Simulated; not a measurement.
# LuBi seen along its three axes

LuBi, hexagonal, space group P6₃/mmc (No. 194), with a = 4.337 Å and c = 7.256 Å. The picture shows the structure after relaxing cell and atoms with PBEsol.

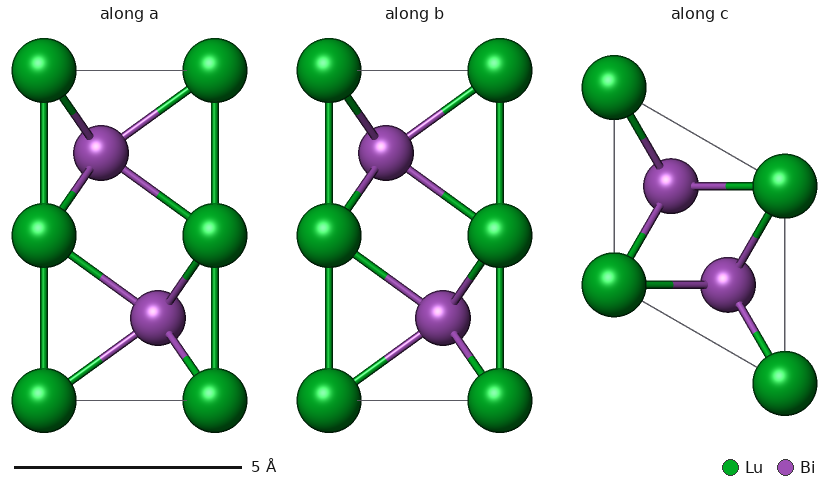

Down c the outline of the cell is a rhombus with angles of 60° and 120°, 4.34 Å on a side. The other two views show the cell's height c = 7.26 Å.

Atoms that lie behind one another merge in such a view: the 14 balls drawn show at 8 places down a, 8 places down b and 6 places down c.

The structure was constructed for the calculation and doesn't come from an experiment.

The run (cell relaxation, PBEsol, LuBi, 4 atoms, k-mesh 12×12×6, cutoff 420 eV) took 95 s on 2 threads of Arm Neoverse V2, shared host.
